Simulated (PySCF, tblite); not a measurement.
# C6H12Ge: geometry, infrared bands and NMR shifts

What infrared bands and NMR shifts should C6H12Ge (`C=C(C)[C@@H]1C[C@H]1[GeH3]`) show?

The runs use tblite 0.8.0 and PySCF 2.14.0, with density-fitted response routines of our own; the level of theory stands in each step. All values are computed, except where a source is named. Atoms count from 0, in the outputs and in this text.

## 1. The starting structure

19 atoms, charge 0, multiplicity 1; geometry from: force field or distance geometry start.

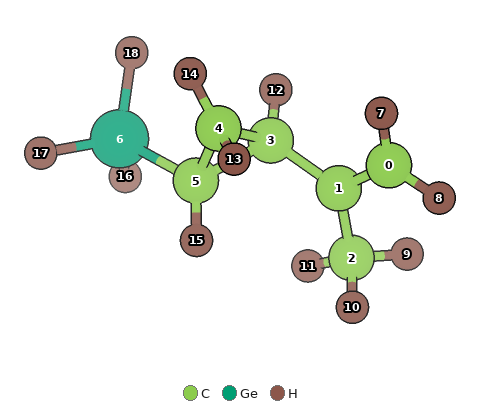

The starting geometry (carbon green, germanium teal, hydrogen brown), atoms numbered.

## 2. Optimising the geometry with GFN2-xTB

Job settings and geometry (Å):

```
{"job": {"kind": "relax", "xc": "GFN2-xTB", "basis": "xTB"}, "charge": 0, "multiplicity": 1}
C     -1.981100     1.556200     0.370500
C     -1.255000     0.631400    -0.254900
C     -1.495700     0.309400    -1.690700
C     -0.239300    -0.165300     0.530200
C      0.894000     0.651900     1.148300
C      1.154300    -0.229200    -0.069400
Ge     2.135000    -1.866200     0.339600
H     -1.842800     1.776900     1.431200
H     -2.739700     2.116000    -0.171300
H     -2.577200     0.045400    -1.837500
H     -1.261900     1.196300    -2.319500
H     -0.887600    -0.546900    -2.028900
H     -0.578500    -1.025300     1.175800
H      0.887600     1.739200     0.903900
H      1.271700     0.274900     2.112000
H      1.326800     0.326100    -1.002800
H      1.819400    -2.930300    -0.734700
H      3.654000    -1.577600     0.351100
H      1.706000    -2.402100     1.739700
```

On the command line:

```console
$ OMP_NUM_THREADS=1 python probes_run.py task.json out
```

The driver reads the jobs from task.json and runs them one after another.

The log of the run:

```text
step      E/eV     max force
  0    -566.35246    1.321
  1    -566.49005    1.033
  2    -566.59831    0.805
  3    -566.62590    0.574
  4    -566.64307    0.311
  5    -566.65221    0.328
  6    -566.66223    0.211
  7    -566.66674    0.204
  8    -566.67153    0.162
  9    -566.67450    0.174
 10    -566.67642    0.095
 11    -566.67793    0.104
 12    -566.67955    0.108
 13    -566.68117    0.137
 14    -566.68262    0.096
 15    -566.68379    0.078
 16    -566.68467    0.070
 17    -566.68525    0.057
 18    -566.68569    0.045
 19    -566.68612    0.056
 20    -566.68658    0.055
 21    -566.68704    0.050
 22    -566.68748    0.050
 23    -566.68803    0.060
 24    -566.68886    0.093
 25    -566.68999    0.099
 26    -566.69110    0.071
 27    -566.69186    0.062
 28    -566.69237    0.051
 29    -566.69282    0.053
 30    -566.69330    0.058
 31    -566.69383    0.066
 32    -566.69445    0.058
 33    -566.69527    0.079
 34    -566.69628    0.092
 35    -566.69732    0.077
 36    -566.69829    0.076
 37    -566.69921    0.093
 38    -566.70014    0.074
 39    -566.70106    0.067
 40    -566.70188    0.057
 41    -566.70267    0.087
 42    -566.70358    0.104
 43    -566.70465    0.081
 44    -566.70561    0.077
 45    -566.70627    0.052
 46    -566.70668    0.057
 47    -566.70702    0.054
 48    -566.70746    0.056
 49    -566.70801    0.070
 50    -566.70862    0.069
 51    -566.70928    0.087
 52    -566.71003    0.075
 53    -566.71078    0.058
 54    -566.71143    0.058
 55    -566.71189    0.042
 56    -566.71220    0.040
 57    -566.71249    0.044
 58    -566.71290    0.067
 59    -566.71358    0.086
 60    -566.71459    0.074
 61    -566.71525    0.058
 62    -566.71573    0.056
 63    -566.71626    0.067
 64    -566.71721    0.104
 65    -566.71744    0.180
 66    -566.71981    0.109
 67    -566.72152    0.102
 68    -566.72408    0.114
 69    -566.72537    0.113
 70    -566.72879    0.130
 71    -566.73265    0.134
 72    -566.73537    0.149
 73    -566.73761    0.155
 74    -566.73488    0.404
 75    -566.74042    0.094
 76    -566.74134    0.089
 77    -566.74417    0.118
 78    -566.74511    0.101
 79    -566.74725    0.101
 80    -566.74816    0.090
 81    -566.74925    0.099
 82    -566.75012    0.073
 83    -566.75086    0.092
 84    -566.75150    0.070
 85    -566.75222    0.107
 86    -566.75309    0.102
 87    -566.75421    0.085
 88    -566.75502    0.088
 89    -566.75648    0.084
 90    -566.75776    0.087
 91    -566.75731    0.190
 92    -566.75885    0.059
 93    -566.75923    0.056
 94    -566.76129    0.141
 95    -566.76238    0.141
 96    -566.76415    0.117
 97    -566.76540    0.088
 98    -566.76634    0.038
 99    -566.76490    0.225
100    -566.76686    0.032
101    -566.76703    0.027
102    -566.76736    0.068
103    -566.76757    0.042
104    -566.76798    0.027
105    -566.76815    0.024
106    -566.76826    0.023
107    -566.76834    0.021
108    -566.76845    0.028
109    -566.76855    0.028
110    -566.76864    0.028
111    -566.76870    0.030
112    -566.76875    0.028
113    -566.76883    0.028
114    -566.76894    0.020
115    -566.76898    0.013
116    -566.76904    0.014
117    -566.76909    0.014
118    -566.76915    0.016
119    -566.76920    0.017
120    -566.76925    0.020
121    -566.76932    0.021
122    -566.76940    0.024
123    -566.76949    0.025
124    -566.76955    0.018
125    -566.76961    0.015
126    -566.76966    0.018
127    -566.76971    0.016
128    -566.76977    0.015
129    -566.76983    0.018
130    -566.76989    0.019
131    -566.76998    0.021
132    -566.77010    0.026
133    -566.77026    0.028
134    -566.77046    0.028
135    -566.77069    0.028
136    -566.77094    0.031
137    -566.77120    0.033
138    -566.77149    0.036
139    -566.77185    0.043
140    -566.77225    0.045
141    -566.77261    0.034
142    -566.77277    0.057
143    -566.77303    0.035
144    -566.77315    0.027
145    -566.77336    0.033
146    -566.77350    0.042
147    -566.77375    0.045
148    -566.77398    0.044
149    -566.77419    0.030
150    -566.77434    0.024
151    -566.77446    0.029
152    -566.77456    0.020
153    -566.77457    0.078
154    -566.77472    0.027
155    -566.77482    0.023
156    -566.77506    0.042
157    -566.77519    0.032
158    -566.77554    0.044
159    -566.77604    0.070
160    -566.77659    0.085
161    -566.77189    0.271
162    -566.77648    0.285
163    -566.77748    0.050
164    -566.77834    0.053
165    -566.77948    0.123
166    -566.78032    0.141
167    -566.78257    0.165
168    -566.77340    0.696
169    -566.78435    0.114
170    -566.78536    0.121
171    -566.78639    0.082
172    -566.78905    0.091
173    -566.78490    0.223
174    -566.79072    0.152
175    -566.79155    0.097
176    -566.79270    0.100
177    -566.79316    0.128
178    -566.79436    0.051
179    -566.79478    0.045
180    -566.79502    0.042
181    -566.79532    0.036
182    -566.79557    0.039
183    -566.79576    0.028
184    -566.79591    0.032
185    -566.79609    0.028
186    -566.79628    0.033
187    -566.79646    0.026
188    -566.79661    0.033
189    -566.79674    0.031
190    -566.79686    0.022
191    -566.79695    0.022
192    -566.79702    0.017
193    -566.79706    0.017
194    -566.79710    0.017
195    -566.79715    0.017
196    -566.79719    0.015
197    -566.79723    0.011
198    -566.79726    0.011
199    -566.79729    0.010
200    -566.79732    0.014
201    -566.79735    0.015
202    -566.79738    0.013
203    -566.79740    0.010
```

Along the way: (not every step is listed)

```
step  energy from step 0 (eV)  largest force (eV/Å)
   0                   0.0000                1.3214
   1                  -0.1376                1.0333
   2                  -0.2459                0.8046
   3                  -0.2734                0.5737
   4                  -0.2906                0.3107
   5                  -0.2998                0.3281
   6                  -0.3098                0.2113
   7                  -0.3143                0.2040
   8                  -0.3191                0.1616
  27                  -0.3394                0.0624
  46                  -0.3542                0.0573
  65                  -0.3650                0.1796
  84                  -0.3990                0.0699
 103                  -0.4151                0.0422
 122                  -0.4169                0.0236
 141                  -0.4202                0.0345
 160                  -0.4241                0.0849
 179                  -0.4423                0.0448
 198                  -0.4448                0.0114
 199                  -0.4448                0.0101
 200                  -0.4449                0.0137
 201                  -0.4449                0.0147
 202                  -0.4449                0.0133
 203                  -0.4449                0.0098
```

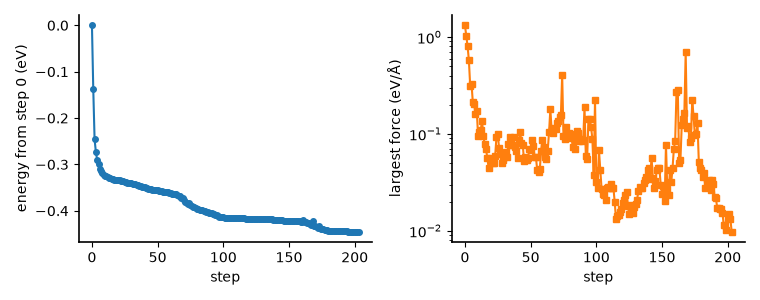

Energy and largest force along the relaxation.

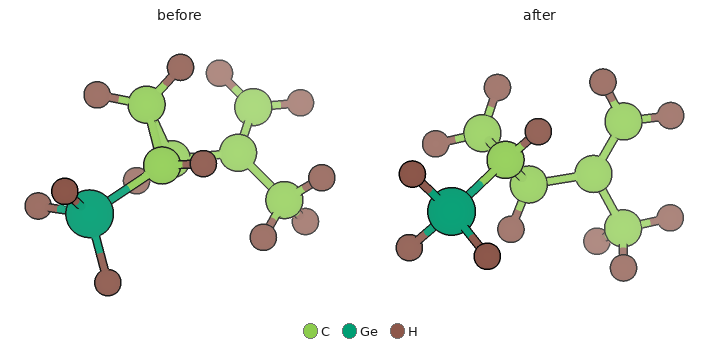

Before and after, at one scale.

Close pairs (by a distance rule), those that changed most:

```
   bond  before (Å)  after (Å)  change (Å)
Ge6–H18       1.559      1.496      -0.063
Ge6–H17       1.546      1.495      -0.051
Ge6–H16       1.545      1.495      -0.049
 C3–H12       1.128      1.086      -0.042
  C2–H9       1.123      1.086      -0.036
 C4–H13       1.114      1.080      -0.035
  C1–C3       1.511      1.482      -0.029
  C4–C5       1.525      1.497      -0.029
```

The final coordinates are the input of the step that follows.

## 3. Infrared spectrum with GFN2-xTB

Job settings and geometry (Å):

```
{"job": {"kind": "ir", "xc": "GFN2-xTB", "basis": "xTB"}, "charge": 0, "multiplicity": 1}
C     -1.143971     1.917955    -0.435083
C     -1.200945     0.592869    -0.426938
C     -2.261821    -0.159504    -1.174326
C     -0.234912    -0.266691     0.296769
C      0.415965     0.177403     1.572228
C      1.238698     0.074816     0.326185
Ge     2.547376    -1.356638     0.137097
H     -0.386982     2.471363     0.093783
H     -1.862585     2.508492    -0.976387
H     -2.938893     0.521499    -1.682435
H     -1.804062    -0.816274    -1.914111
H     -2.837428    -0.780969    -0.488412
H     -0.473471    -1.324366     0.237525
H      0.170595     1.158102     1.951655
H      0.556924    -0.565105     2.346131
H      1.497867     1.016039    -0.144487
H      2.789621    -1.706095    -1.296423
H      3.867722    -0.996564     0.739341
H      2.050499    -2.585564     0.830425
```

The log of the run:

```text
mode    cm-1     km/mol
  1      46.6      0.31
  2      67.5      0.10
  3     106.6      0.25
  4     146.6      0.18
  5     167.7      0.30
  6     220.1      1.52
  7     295.3      0.46
  8     368.5      3.02
  9     463.7     21.23
 10     489.5     18.91
 11     509.7     55.16
 12     522.3     44.15
 13     623.3     46.21
 14     718.5      4.00
 15     779.0    464.79
 16     801.3     15.78
 17     851.8    110.67
 18     858.4    117.66
 19     879.0     28.36
 20     901.0      0.76
 21     946.3      5.01
 22     949.7      3.45
 23     988.3     16.35
 24    1017.9      3.83
 25    1030.4     10.11
 26    1045.6      2.29
 27    1060.8      3.39
 28    1091.9      2.42
 29    1103.8      3.08
 30    1217.2      5.15
 31    1233.3     19.27
 32    1275.6     17.67
 33    1392.1      1.09
 34    1403.9     11.38
 35    1427.6      3.44
 36    1468.1      0.29
 37    1481.3      5.06
 38    1488.2      3.71
 39    1715.4     25.69
 40    1983.9    170.53
 41    2071.2    478.03
 42    2072.2    470.66
 43    2997.3     29.03
 44    3006.1      2.34
 45    3012.5     40.55
 46    3020.0     35.22
 47    3049.9     28.64
 48    3056.7     36.37
 49    3087.3     30.01
 50    3109.7     23.52
 51    3129.0     54.59
```

Which atoms move in the most intense modes:

```
cm⁻¹  km/mol                                  atoms
 510    55.2  H16 33 %, H18 17 %, C1 15 %, H17 10 %
 779   464.8           H18 35 %, H16 31 %, H17 29 %
 852   110.7           H18 49 %, H16 20 %, H17 18 %
 858   117.7           H17 43 %, H16 42 %, H18 11 %
1984   170.5           H18 36 %, H17 32 %, H16 31 %
2071   478.0                     H17 65 %, H18 25 %
2072   470.7                     H16 59 %, H18 38 %
3129    54.6                       H8 57 %, H7 33 %
```

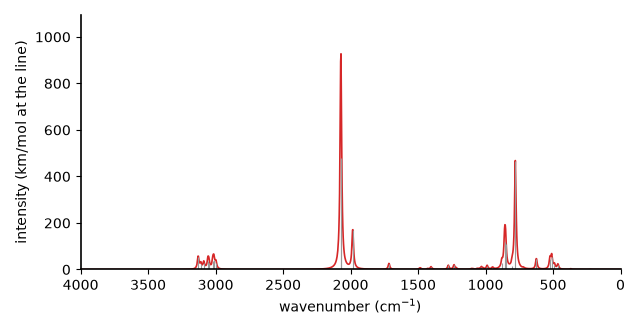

The infrared spectrum from these modes, unscaled. Lines are broadened to a width of 14 cm⁻¹ (Lorentzian).

## 4. Shielding tensors: PBE0/pcSseg-1

The job, as its differences from that of step 3:

```diff
@@ -1,2 +1,2 @@
-{"job": {"kind": "ir", "xc": "GFN2-xTB", "basis": "xTB"}, "charge": 0, "multiplicity": 1}
+{"job": {"kind": "nmr", "xc": "PBE0", "basis": "pcSseg-1"}, "charge": 0, "multiplicity": 1}
 C     -1.143971     1.917955    -0.435083
```

Method: GIAO PBE0/pcSseg-1 NMR shielding, non-relativistic, gas phase.

The log of the run:

```text
coarse grid: 68160 points
cycle   1  E = -2311.9216908234  dE =  1.688e-01  |g| = 9.101e-01  |ddm| = 3.955e+00
cycle   2  E = -2311.9013900889  dE =  2.030e-02  |g| = 9.133e-01  |ddm| = 1.041e+00
cycle   3  E = -2311.9988640537  dE = -9.747e-02  |g| = 8.730e-02  |ddm| = 6.503e-01
cycle   4  E = -2311.9999754554  dE = -1.111e-03  |g| = 3.499e-02  |ddm| = 1.054e-01
cycle   5  E = -2312.0002779721  dE = -3.025e-04  |g| = 5.577e-03  |ddm| = 3.716e-02
cycle   6  E = -2312.0002850021  dE = -7.030e-06  |g| = 1.895e-03  |ddm| = 8.308e-03
final grid: 144752 points
cycle   7  E = -2312.0003175741  dE =  7.735e-07  |g| = 2.695e-03  |ddm| = 4.730e-03
cycle   8  E = -2312.0003150935  dE =  2.481e-06  |g| = 4.207e-03  |ddm| = 6.061e-03
cycle   9  E = -2312.0003192217  dE = -4.128e-06  |g| = 4.112e-04  |ddm| = 3.783e-03
cycle  10  E = -2312.0003192649  dE = -4.313e-08  |g| = 4.408e-05  |ddm| = 4.033e-04
cycle  11  E = -2312.0003192653  dE = -4.075e-10  |g| = 8.482e-06  |ddm| = 4.582e-05
converged SCF energy = -2312.0003192653

GIAO shielding tensors (ppm)
atom      isotropic    diamagn.    paramagn.     s11        s22        s33       span
  0 C       80.261     255.251    -174.991    -27.479    105.464    162.798    190.277
  1 C       28.313     258.690    -230.377    -91.830     18.758    158.011    249.841
  2 C      157.482     246.204     -88.721    137.217    148.352    186.878     49.662
  3 C      164.649     250.325     -85.676    129.164    150.492    214.290     85.125
  4 C      167.107     254.022     -86.914    140.050    161.315    199.956     59.907
  5 C      174.575     255.168     -80.593    136.808    176.698    210.218     73.410
  6 Ge    1536.704    2754.439   -1217.735   1434.855   1484.682   1690.574    255.719
  7 H       27.265      34.069      -6.805     23.763     24.774     33.257      9.494
  8 H       26.758      30.828      -4.070     24.427     25.064     30.782      6.355
  9 H       29.772      28.924       0.849     25.618     28.009     35.690     10.072
 10 H       29.551      29.737      -0.186     25.355     28.940     34.357      9.001
 11 H       29.588      28.875       0.712     25.645     28.258     34.860      9.216
 12 H       30.873      35.035      -4.161     23.158     31.876     37.586     14.428
 13 H       30.779      33.490      -2.711     25.153     28.204     38.981     13.828
 14 H       30.868      32.810      -1.941     24.597     28.299     39.708     15.111
 15 H       31.619      34.327      -2.708     24.299     29.846     40.713     16.414
 16 H       27.913      29.037      -1.124     20.949     23.068     39.722     18.773
 17 H       27.948      28.484      -0.536     20.902     22.636     40.307     19.404
 18 H       28.830      29.448      -0.618     21.886     24.663     39.940     18.053
```

Run time: 2.4 min. Hardware: 1 thread of Intel Xeon at 2.50GHz, shared host; peak memory 0.89 GiB.

The references, computed at this level on geometries of the same kind, shield at (ppm): 1H TMS 31.72, 13C TMS 186.9, 73Ge GeMe4 1331. Their shielding less the atom's gives the shift. The references are single molecules in the gas phase. Atoms listed in one row are averaged.

```
        atoms                               environment  σ (ppm)  δ (ppm)
           C1           fully substituted alkene carbon     28.3    158.6
           C0                      terminal =CH2 carbon     80.3    106.7
           C2                     allylic methyl carbon    157.5     29.4
           C3                three-membered-ring carbon    164.6     22.3
           C4                three-membered-ring carbon    167.1     19.8
           C5                three-membered-ring carbon    174.6     12.4
           H8        hydrogen on a terminal =CH2 carbon    26.76     4.96
           H7        hydrogen on a terminal =CH2 carbon    27.26     4.45
H16, H17, H18       hydrogen on a germanium bonded to C    28.23     3.49
 H9, H10, H11      hydrogen on an allylic methyl carbon    29.64     2.08
          H13  hydrogen on a three-membered-ring carbon    30.78     0.94
          H14  hydrogen on a three-membered-ring carbon    30.87     0.85
          H12  hydrogen on a three-membered-ring carbon    30.87     0.84
          H15  hydrogen on a three-membered-ring carbon    31.62     0.10
          Ge6                germanium bonded to C, 3 H     1537     -206
```

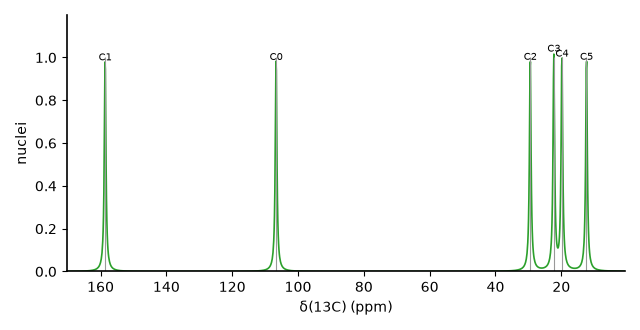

13C lines at the computed shifts, without couplings. Lines are broadened to a width of 0.59 ppm (Lorentzian).

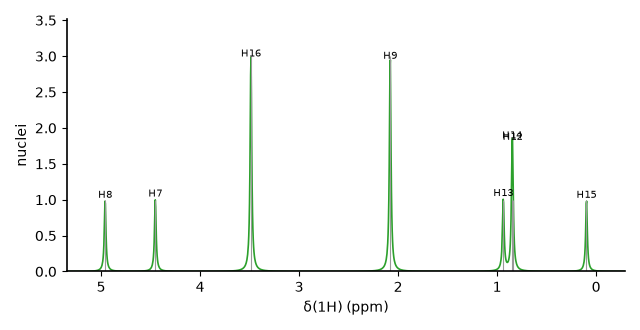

1H lines at the computed shifts, without couplings. Lines are broadened to a width of 0.02 ppm (Lorentzian).

The run also stored atomic charges by several schemes (e):

```csv
atoms,Mulliken,IAO,Hirshfeld,ESP fit
C0,-0.10,-0.36,-0.13,-0.71
C1,-0.34,0.04,0.02,0.40
C2,-0.15,-0.42,-0.12,-0.57
C3,-0.18,-0.14,-0.04,-0.18
C4,-0.09,-0.27,-0.09,-0.38
C5,-0.48,-0.37,-0.12,-0.16
Ge6,0.34,0.49,0.30,0.24
```

IAO charges:

C0 -0.36; C1 0.04; C2 -0.42; C3 -0.14; C4 -0.27; C5 -0.37; Ge6 0.49; H7 0.14; H8 0.15; H9 0.15; H10 0.15; H11 0.15; H12 0.14; H13 0.15; H14 0.15; H15 0.15; H16 -0.09; H17 -0.09; H18 -0.10

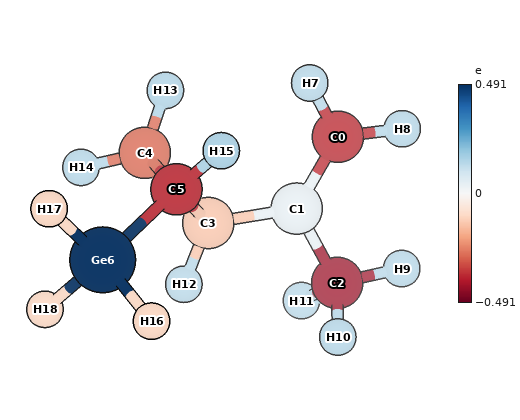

IAO charges, as colours on the atoms.

Mayer bond orders: C0–C1 1.98, C1–C2 1.06, C1–C3 1.00, C3–C4 0.93, C4–C5 0.94, C5–Ge6 0.88, C5–C3 0.87.

Ring of atoms C3, C4, C5: NICS(0) -44.6, NICS(1) -8.1, NICS(1)zz -23.4 ppm (means of both faces).

In rings of three or four atoms NICS is ruled by the nearby σ bonds, so it says little on aromaticity.

Orbitals, density, ELF and potential are computed afterwards from the orbital file.

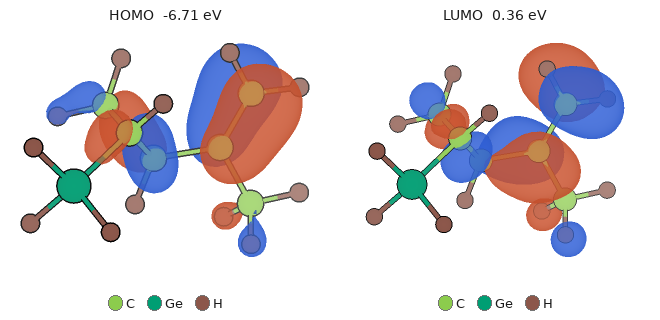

PBE0/pcSseg-1 orbitals near the gap, drawn at the value that encloses 70 % of each; the two colours are the two signs.

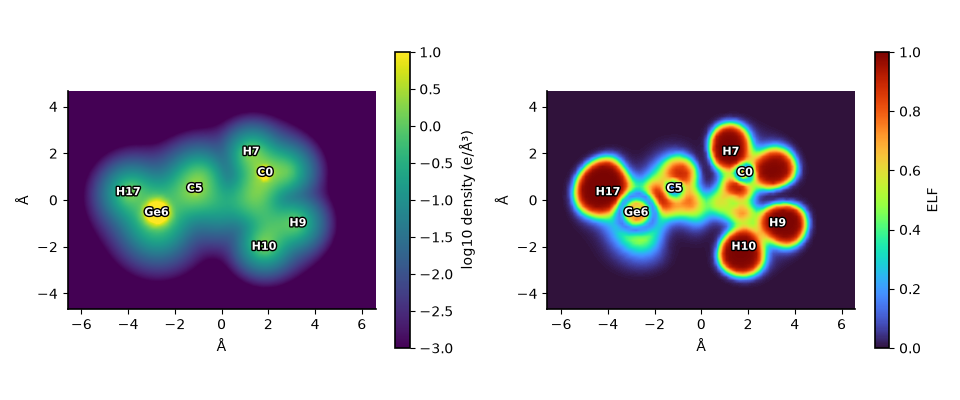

Density (left) and ELF (right) in a plane through or near 7 of the atoms.

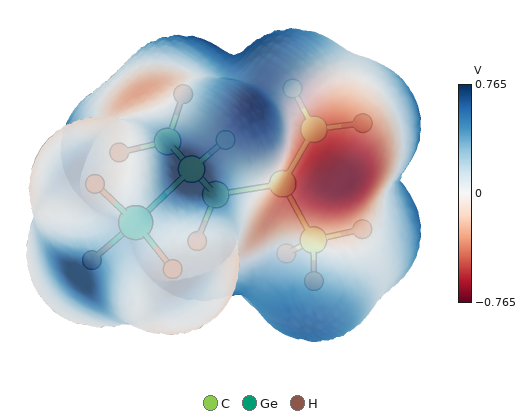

The potential that a unit positive charge feels on the 0.002 e/bohr³ surface, from -0.72 V near C0 to 0.77 V near H17.

## 5. What came out

```
                                                              quantity                                               value
                             strongest single infrared mode (GFN2-xTB)                               2071 cm⁻¹, 478 km/mol
                                          zero-point energy (GFN2-xTB)                                       95.4 kcal/mol
                                13C shifts against TMS (PBE0/pcSseg-1)            158.6, 106.7, 29.4, 22.3, 19.8, 12.4 ppm
1H shifts against TMS (PBE0/pcSseg-1, means over atoms taken as alike)  4.96, 4.45, 3.49, 2.08, 0.94, 0.85, 0.84, 0.10 ppm
                             73Ge shifts against GeMe4 (PBE0/pcSseg-1)                                            -206 ppm
                                 surface potential, least and greatest                                  -0.72 V and 0.77 V
```

Relaxing lowered the energy by 0.445 eV in 203 steps; the close pair that moved most is Ge6–H18, from 1.559 to 1.496 Å. No mode is imaginary among the 51: a minimum at this level. GFN2-xTB is a fitted tight-binding method: band positions and strengths are rough. Its intensities can rank the bands wrongly. C1 (fully substituted alkene carbon) lies farthest downfield among carbon, at 158.6 ppm; an sp2 carbon of a C=C bond. Spin-orbit coupling is left out, which matters for shieldings and couplings at and beside the heavy atoms.
